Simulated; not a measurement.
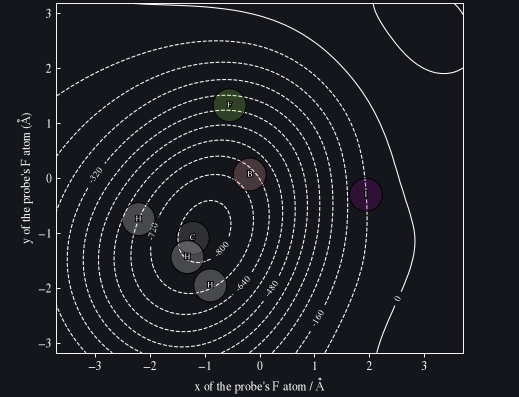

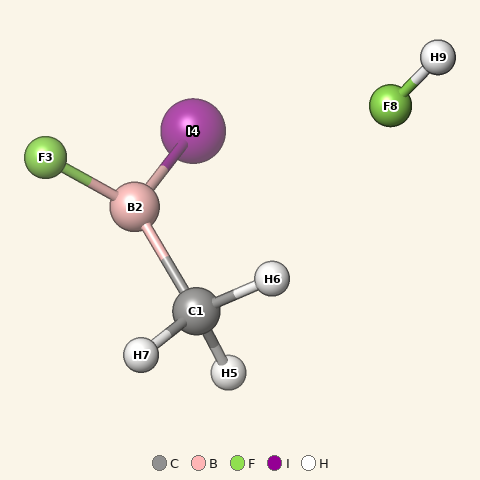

Energy landscape of CH₃BFI (SMILES CB(F)I) with the probe HF. The probe is moved over a plane parallel to the molecule's main plane, 3.74 Å above it. First axis: x of the probe's F atom. Second axis: y of the probe's F atom. Nothing is relaxed (molecule and probe rigid, the probe upright with F nearest the plane). Grid: 15 × 13 points. Points are written as (first, second). Energies: cm⁻¹, counted from molecule and probe far apart, each relaxed in its own basis (no counterpoise correction). Theory: RKS r2SCAN0-D4/def2-SVP.

The picture shows contour lines labelled in cm⁻¹, labelled circles for the molecule's atoms, projected on the plane. Between grid points the surface is interpolated. The second picture is the structure at the lowest point.

### Where are the wells?

The lowest grid point is at (−1.06 Å, −1.06 Å), −830 cm⁻¹ from molecule and probe far apart, each relaxed in its own basis (no counterpoise correction). It is the only kind of minimum in the scanned range. The highest grid point, (3.18 Å, 2.65 Å), lies 917 cm⁻¹ above the lowest. Fitted over the points near the minimum, the curvatures are about 0.023 and 0.041 eV/Å² along the soft and the stiff direction.

Grid values (cm⁻¹):

```tsv
y of the probe's F atom ↓, x of the probe's F atom →	−3.71	−3.18	−2.65	−2.12	−1.59	−1.06	−0.53	0.00	0.53	1.06	1.59	2.12	2.65	3.18	3.71
3.18	−7	−4	−2	1	2	5	10	20	36	54	70	81	85	84	78
2.65	−23	−25	−30	−38	−47	−54	−53	−39	−12	21	52	74	85	87	82
2.12	−45	−57	−75	−100	−129	−151	−157	−137	−93	−37	17	56	77	83	81
1.59	−74	−99	−137	−187	−241	−283	−296	−268	−203	−117	−34	27	59	72	73
1.06	−108	−151	−214	−294	−375	−435	−451	−411	−321	−204	−89	−5	39	54	59
0.53	−148	−214	−307	−417	−521	−591	−601	−541	−424	−276	−132	−30	20	37	42
0.00	−191	−284	−405	−537	−655	−726	−722	−639	−495	−321	−157	−44	7	22	27
−0.53	−232	−350	−491	−632	−748	−810	−791	−688	−522	−333	−164	−52	−2	12	18
−1.06	−261	−395	−546	−684	−786	−830	−797	−680	−506	−316	−155	−53	−7	8	15
−1.59	−268	−407	−558	−686	−770	−794	−745	−621	−450	−272	−132	−45	−5	12	19
−2.12	−250	−379	−521	−638	−706	−711	−649	−525	−366	−212	−98	−29	4	19	26
−2.65	−210	−316	−437	−539	−593	−588	−522	−407	−271	−150	−63	−12	14	26	30
−3.18	−164	−237	−325	−403	−445	−436	−378	−285	−183	−97	−37	−1	19	28	30
```

The whole map (195 points run) took 30 min on 1 thread of Arm Neoverse V2, on a shared host.
